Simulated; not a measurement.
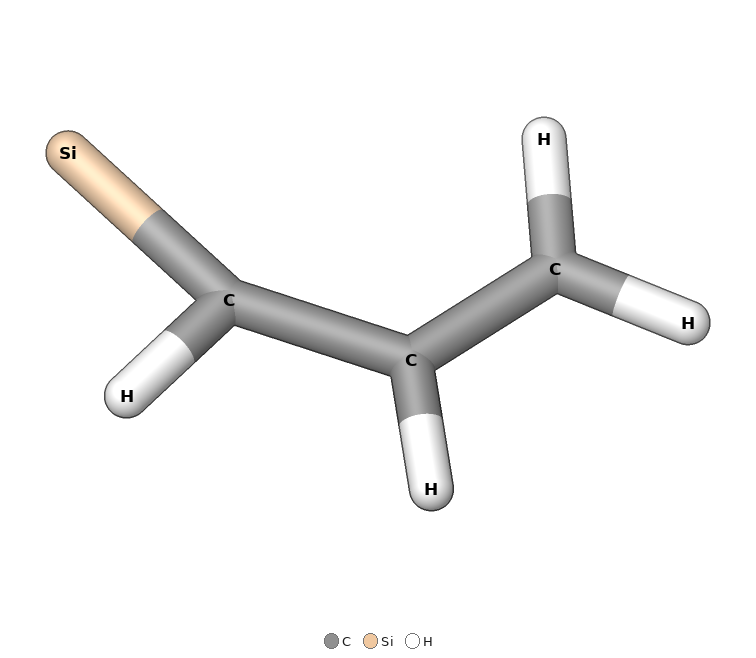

The computed structure is the end point of a PBE0-D4/def2-TZVP optimisation. No frequency run is at hand to confirm it as a minimum. Level of theory: RKS PBE0-D4/def2-TZVP.

Predict the main results.

The species is C₃H₄Si.
- dipole moment: 0.21 D
- dispersion correction: −14.0 kJ/mol

Timing: the PBE0-D4/def2-TZVP run behind this (8 atoms in its input) took 18 s (wall time) on 2 threads of AMD EPYC 7B13. The host was shared, so the time is rough. The program was a development build.
